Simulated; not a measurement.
**C$_{2}$H$_{5}$Al$_{2}$N: density, localisation and related maps**

Input file:

```
crystal:
  periodic: [false, false, false]
  atoms:
    - {symbol: N, position_ang: [-0.802426, 1.648002, -0.196432]}
    - {symbol: C, position_ang: [0.047081, 0.727519, -0.659371]}
    - {symbol: C, position_ang: [0.381808, -0.522963, -0.120803]}
    - {symbol: Al, position_ang: [-0.133342, -1.504266, 1.434287]}
    - {symbol: Al, position_ang: [1.298444, -0.193875, -1.700103]}
    - {symbol: H, position_ang: [-1.315503, 1.501317, 0.660728]}
    - {symbol: H, position_ang: [-0.947392, 2.510454, -0.686871]}
    - {symbol: H, position_ang: [0.472562, -2.947343, 1.710229]}
    - {symbol: H, position_ang: [-1.174340, -0.914210, 2.496967]}
    - {symbol: H, position_ang: [2.256107, -0.355733, -2.935630]}
basis:
  gaussian: {orbitals: def2-TZVPP}
hamiltonian: {xc: pbe0, dispersion: d4}
output: {orbitals: {seedname: orbitals}}
```

Run with:

```sh
dft run in.yaml --threads 2 --pin off --events-out ev --progress --plain --max-ram 4352MiB
```

Geometry: PBE0-D4/def2-TZVP.

Method: RKS PBE0-D4/def2-TZVPP.

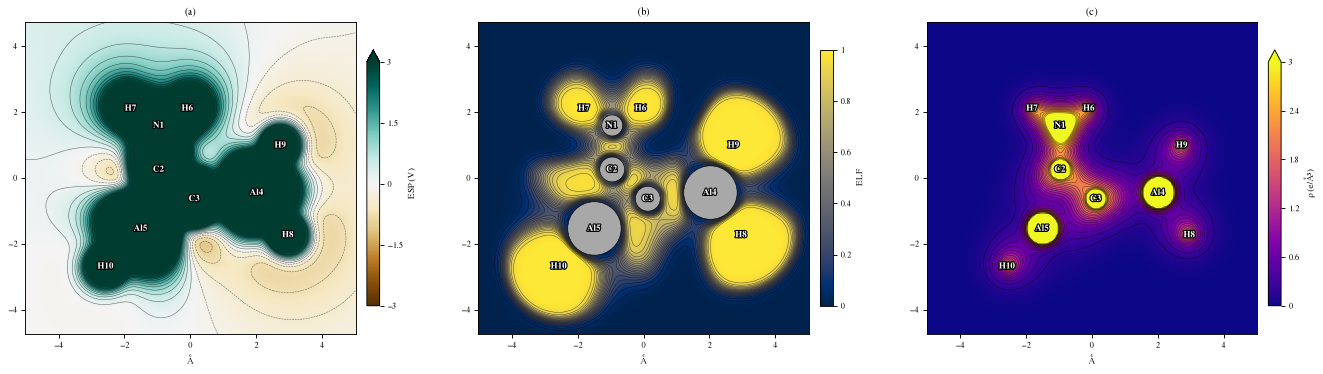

Figure 1. (a) electrostatic potential; (b) ELF; (c) electron density on the molecular plane. Grey discs cover the atomic cores in the ELF map.

### What does the map show?

- The section cuts through N, C, Al and H sites.
- C–N (1.34 Å): the density is about 2.5 e/Å³ at the midpoint; the ELF peaks at about 0.90 between the atoms, as expected for a covalent bond.
- C–C (1.40 Å): ρ at the midpoint is about 2 e/Å³; the ELF peaks at about 0.90 between the atoms: a covalent bond.
- C–Al (1.86 Å): the density is about 0.72 e/Å³ at the midpoint; the ELF peaks at about 0.80 in the valence shell of C, 0.7 Å from its nucleus, and is about 0.55 at the midpoint.
- N–H (1.00 Å): the density is about 3 e/Å³ at the midpoint; the ELF climbs to about 1 towards the hydrogen, as it does in any bond to H; an ordinary covalent bond to hydrogen.
- C–Al (1.91 Å): ρ at the midpoint is about 0.74 e/Å³; the ELF peaks at about 0.95 between the atoms; a polar covalent bond.
- In this plane, outside the dense part of the molecule, the potential is most negative (−1.1 V) near C3.

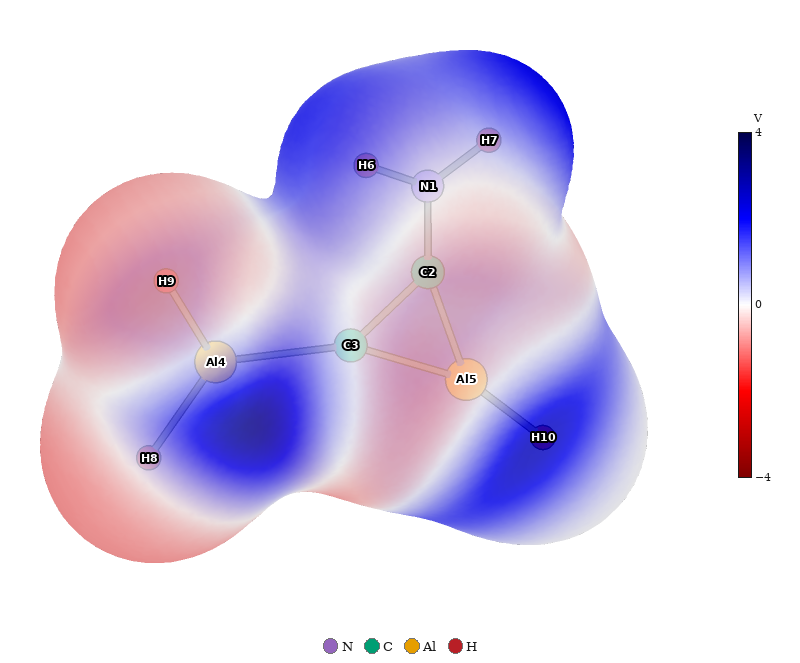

Figure 2. The molecular electrostatic potential painted on the density surface at 0.002 e/bohr³, seen at a tilt; red is negative and blue positive.

### Which sites attract a positive test charge, and which a negative one?

A positive charge is drawn to the negative regions and a negative charge to the positive ones. The most negative region (about −0.8 V) lies over H8 and H9, the most positive (about +3.0 V) over Al4.

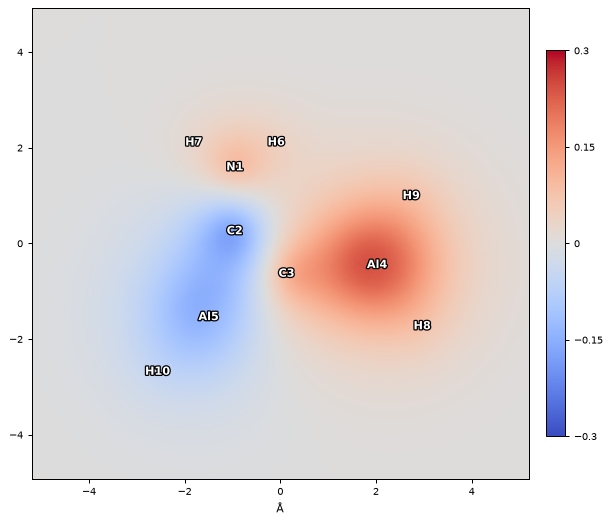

Figure 3. The LUMO on a plane 0.8 Å above the molecular plane (values in Å⁻³ᐟ²; the overall sign is arbitrary).

### What is the character of this orbital?

Its weight (Hirshfeld) is mainly on Al4 (about 55 %), Al5 (about 20 %), C3 (about 10 %) and C2 (about 10 %); it changes sign across the molecular plane (π type); π-bonding across C2–Al5; π-antibonding (a node) across C2–C3 and C3–Al5. Its energy is −1.41 eV.

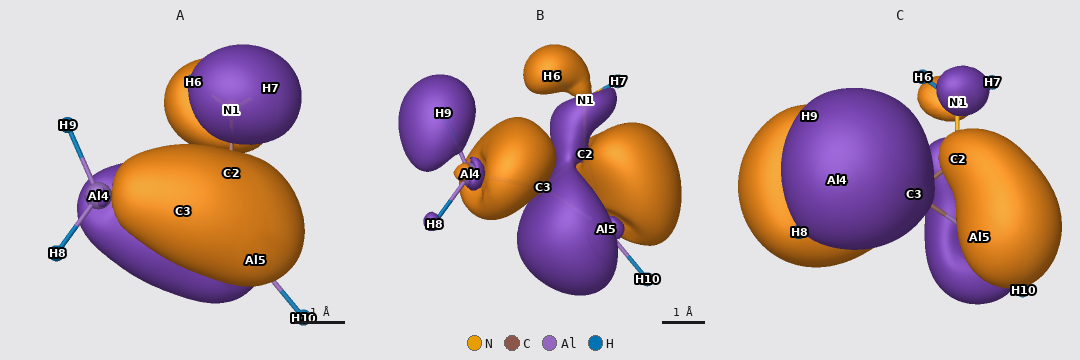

Figure 4. Three frontier orbitals at ±0.06 Å⁻³ᐟ² (orange and purple are the two phases), in no order.

### Which picture is the HOMO−1, the HOMO and the LUMO?

A is the HOMO−1 (−6.48 eV). It lies mainly on C3 (about 35 %), N1 (about 25 %), Al5 (about 15 %) and C2 (about 15 %); it changes sign across the molecular plane (π type); π-bonding across C2–C3, C2–Al5 and C3–Al5; π-antibonding (a node) across N1–C2. B is the HOMO (−5.96 eV). Its weight (Hirshfeld) is mainly on C3 (about 30 %), Al5 (about 25 %), C2 (about 25 %) and Al4 (about 10 %); it is symmetric in the molecular plane (an in-plane orbital: σ, lone-pair or in-plane π type). C is the LUMO (−1.41 eV). Its weight (Hirshfeld) is mainly on Al4 (about 55 %), Al5 (about 20 %), C3 (about 10 %) and C2 (about 10 %); it changes sign across the molecular plane (π type); π-bonding across C2–Al5; π-antibonding (a node) across C2–C3 and C3–Al5.

### What is the HOMO–LUMO gap?

4.55 eV between the orbital energies.

The PBE0-D4/def2-TZVPP single point behind this (10 atoms in its input) needed 5.5 s of wall time on 2 threads of Arm Neoverse V1. The host was shared, so the time is rough. The program was a development build.
